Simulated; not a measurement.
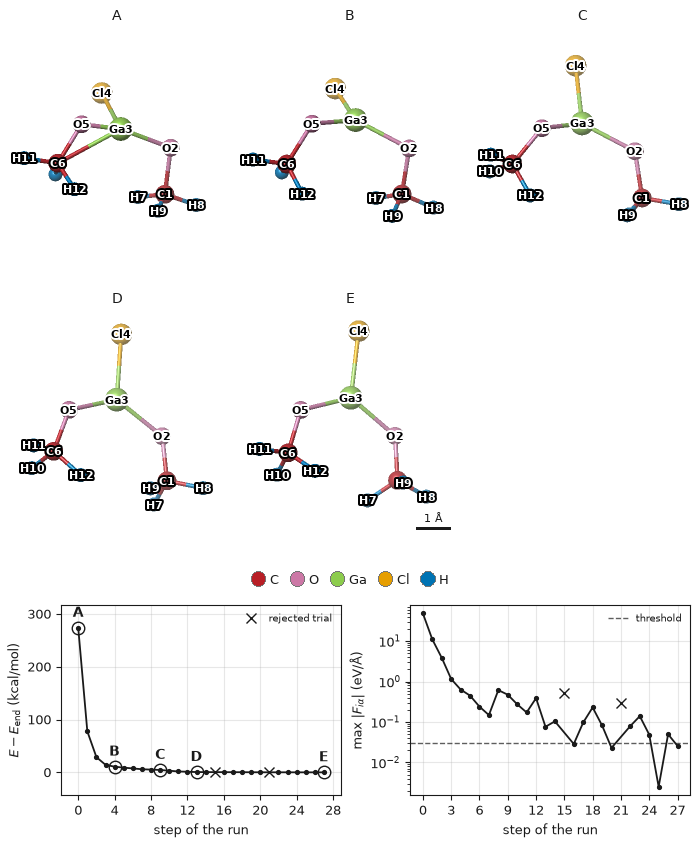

Frames of a relaxation of C2H6ClGaO2 (coarse preliminary run), marked on the history of the run. The picture is a ball-and-stick view, seen at a tilt.

The start comes from a force field.

These are results of an electronic-structure code, RKS PBE-D4/def2-SVP, not measurements. Set-up: force threshold 0.03 eV/Å; at most 200 steps.

What happens along the run?

Cl4 moves most after the best rigid fit: 1.70 Å. Largest moves by element: Cl 1.70 Å, Ga 1.10 Å, H 0.86 Å, O 0.74 Å, C 0.22 Å. Some distances before and after: Ga3–C6 2.187 → 2.849 Å, Ga3–Cl4 2.749 → 2.136 Å, Ga3–O5 1.267 → 1.794 Å, C1–H9 1.064 → 1.115 Å. Bond angles that change, for instance: O2–Ga3–O5 167.1° → 126.8°, O2–Ga3–Cl4 86.5° → 116.6°, Cl4–Ga3–O5 94.7° → 116.6°. Over 25 accepted moves (27 points after the start) the energy falls by 273.6 kcal/mol. The largest force component goes from 48 to 0.026 eV/Å. The line search rejected the trial steps at points 15, 21 of the run, counted from 0. The forces were under the threshold at step 16 (counted from 0), but the run went on from there. From step 0 to 4: Ga3 moves most (0.67 Å), energy −262.9 kcal/mol. From step 4 to 9: H atoms move most (0.82 Å), energy −6.20 kcal/mol. From step 9 to 13: Cl4 moves most (0.59 Å), energy −3.97 kcal/mol. From step 13 to 27: H7 moves most (0.84 Å), energy −0.55 kcal/mol.

Cost: the run behind this (12 atoms in its input) needed 56 s (wall time) on 4 threads of Arm Neoverse V1. Command: `dft run in.yaml --threads 4 --pin off --events-out ev --progress --plain --max-ram 11315MiB`. The host was shared, and the program was a development build.
